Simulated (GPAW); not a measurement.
# TiSi2P4 monolayer: work function by functional and basis, part 3 of 3

Aim: the work function of both faces of TiSi2P4 monolayer, and its spread over functionals and bases.

GPAW 26.7.0; GPAW, PAW setups; layer in a repeated cell with vacuum, relaxation of atoms and in-plane cell (the session's first sound run).

So far, upper work function (eV): step 3 (plane waves, PBE) 5.55; step 7 (self-consistent run: xc = "RPBE") 5.46; step 8 (self-consistent run: xc = "vdW-DF2", GPAW, PAW setups, GPAW) 5.89; step 9 (real-space grid: mode = "fd", PBE, GPAW) 5.55; step 10 (atomic orbitals: mode = "lcao", PBE, GPAW) 5.33.

## (11) The ladder

Times are for 1 thread of Arm Neoverse V1, shared host. The series side by side:

```csv
no.,run,upper work function (eV),lower work function (eV),time,memory (GiB)
1,pw,5.549,5.562,65 s,0.23
2,revPBE,5.459,5.472,66 s,0.23
3,optPBE vdW,5.755,5.768,82 s,0.41
4,LDA,5.780,5.793,64 s,0.24
5,RPBE,5.460,5.473,67 s,0.24
6,vdW DF2,5.887,5.900,84 s,0.41
7,fd,5.552,5.565,2.8 min,0.59
8,lcao,5.329,5.342,2.2 min,0.31
```

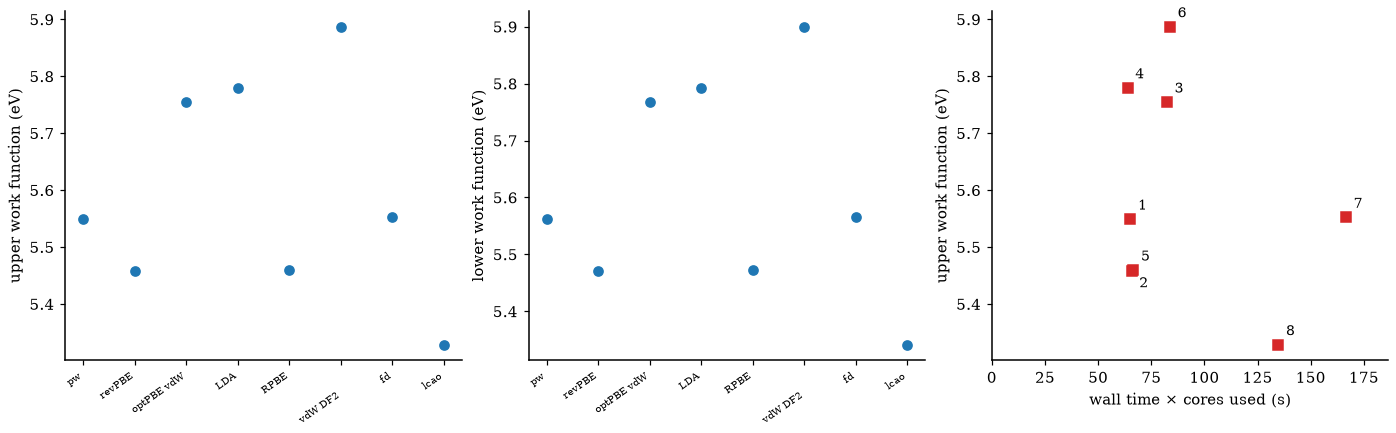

The series as plots; the last panel sets the first result against cost, with the runs numbered as in the table.

## (12) Side by side

Results and costs are gathered.

This step: comparison of work functions, dipole and cost (GPAW 26.7.0).

Ladder, by row:

```
      step  code  work function, upper (eV)  work function, lower (eV)  dipole (e Å)  wall time (s)  peak memory (GiB)  threads
        pw  GPAW                      5.549                      5.562       7.79e-4          65.16               0.23        1
    revPBE  GPAW                      5.459                      5.472       7.78e-4          65.74               0.23        1
optPBE-vdW  GPAW                      5.755                      5.768       7.79e-4          82.35               0.41        1
       LDA  GPAW                       5.78                      5.793       7.80e-4          63.82               0.24        1
      RPBE  GPAW                       5.46                      5.473       7.78e-4          66.55               0.24        1
   vdW-DF2  GPAW                      5.887                        5.9       7.80e-4          83.78               0.41        1
        fd  GPAW                      5.552                      5.565       7.77e-4          166.6               0.59        1
      lcao  GPAW                      5.329                      5.342       7.77e-4          134.8               0.31        1
```

## (13) A changed run

One more run, with changed settings.

This step: GPAW, PAW setups; slab in vacuum (GPAW 26.7.0).

Contents of run.py:

```python
import json
import numpy as np
from ase import Atoms
from gpaw import GPAW, PW

slab = Atoms(
    ['P', 'Si', 'P', 'Ti', 'P', 'Si', 'P'],
    positions=[
        [-0.00000, 0.00000, 7.00000],
        [0.00000, 2.05335, 8.00422],
        [0.00000, 2.05335, 10.26491],
        [0.00000, 0.00000, 11.68577],
        [0.00000, 2.05335, 13.10663],
        [0.00000, 2.05335, 15.36733],
        [0.00000, 0.00000, 16.37154]],
    cell=[[3.5565, -0.0, 0.0], [-1.77825, 3.08002, 0.0], [0.0, 0.0, 23.3715]],
    pbc=[True, True, False])

slab.calc = GPAW(mode=PW(100), xc='PBE', kpts={'size': (9, 9, 1), 'gamma': True},
                 occupations={'name': 'fermi-dirac', 'width': 0.05}, nbands='200%',
                 convergence={'density': 1e-05}, maxiter=75,
                 poissonsolver={'dipolelayer': 'xy'},
                 symmetry={'tolerance': 1e-3}, txt='slab.txt')
result = {}
energy = slab.get_potential_energy()
fermi = slab.calc.get_fermi_level()
v = slab.calc.get_electrostatic_potential().mean((0, 1)) - fermi
n = slab.calc.get_pseudo_density().mean((0, 1))
L = slab.cell[2, 2]
z = np.arange(len(v)) * L / len(v)
low, high = slab.positions[:, 2].min(), slab.positions[:, 2].max()
below, above = np.interp([low - 4.8, high + 4.8], z, v)
slopes = [np.interp(x, z, np.gradient(v, z)) for x in (low - 4.8, high + 4.8)]
eps = np.array([[slab.calc.get_eigenvalues(k, s) for k in range(len(slab.calc.get_ibz_k_points()))]
                for s in range(slab.calc.get_number_of_spins())]) - fermi
top, bottom = eps[eps < 0].max(), eps[eps > 0].min()
dipole = slab.get_dipole_moment()[2]
print(f'energy {energy:.4f} eV, Fermi level {fermi:.4f} eV, dipole {dipole:.5f} e A')
print(f'potential 4.8 A off the faces, from the Fermi level: lower {below:.4f} eV, upper {above:.4f} eV')
print(f'slope of the potential there: lower {slopes[0]:.5f}, upper {slopes[1]:.5f} eV/A')
print(f'nearest levels on the mesh: {top:.4f} and {bottom:.4f} eV')
print('magnetic moment', round(slab.get_magnetic_moment(), 3))
result.update(energy=energy, fermi=fermi, dipole=dipole, below=below, above=above, slopes=slopes, edges=[top, bottom],
              z=z.tolist(), v=v.tolist(), n=n.tolist(), positions=slab.positions.tolist(),
              forces=slab.get_forces(apply_constraint=False).tolist(), moments=slab.get_magnetic_moments().tolist())
json.dump(result, open('result.json', 'w'))
```

Run with:

```bash
> OMP_NUM_THREADS=1 OPENBLAS_NUM_THREADS=1 python run.py
```

Output:

```text
energy 9.0619 eV, Fermi level 1.1751 eV, dipole 0.00081 e A
potential 4.8 A off the faces, from the Fermi level: lower 5.2135 eV, upper 5.2002 eV
slope of the potential there: lower -0.03049, upper 0.03048 eV/A
nearest levels on the mesh: -0.1489 and 0.2131 eV
magnetic moment 0.0
```

It took 14 s on 1 thread of Arm Neoverse V1, shared host; peak memory 0.14 GiB.

The run finished. A setting was moved off its sound value on purpose, so it serves as a test and not as the result.

The fault put into the input: a cutoff far too low (ecut = 100).

## (14) Results

| Property | Result |
| --- | --- |
| work function, upper and lower face | 5.549 and 5.562 eV |
| dipole along the normal | 7.8e-4 e Å |

What this shows: With plane waves and PBE the work function is 5.55 eV on the upper face and 5.56 eV on the lower. Over the sound runs of the table the upper face's work function spans 5.329 (lcao) to 5.887 eV (vdW-DF2). Atomic orbitals miss the plane-wave value by -0.22 eV, since they describe the tail of the density in the vacuum poorly. The small printed dipole stands for a step of -13 meV from the lower to the upper face, and the probes find -13 meV; values this small are near the numerical noise of both. The runs had no spin polarisation, so a magnetic state, which thin layers of d-metal atoms can have, wasn't tested. The layer's cell and atoms come from the relaxation; spin-orbit coupling and temperature are left out.

[Logs are printed without paths, hosts, clocks, repeated set-up lines and the standing remarks that a program may print on its own settings, such as how far it seeks lower states.]

[Hosts, paths, dates, database ids (printed as entryN), source tags and the programs' standing remarks are cut or masked in the printed files.]
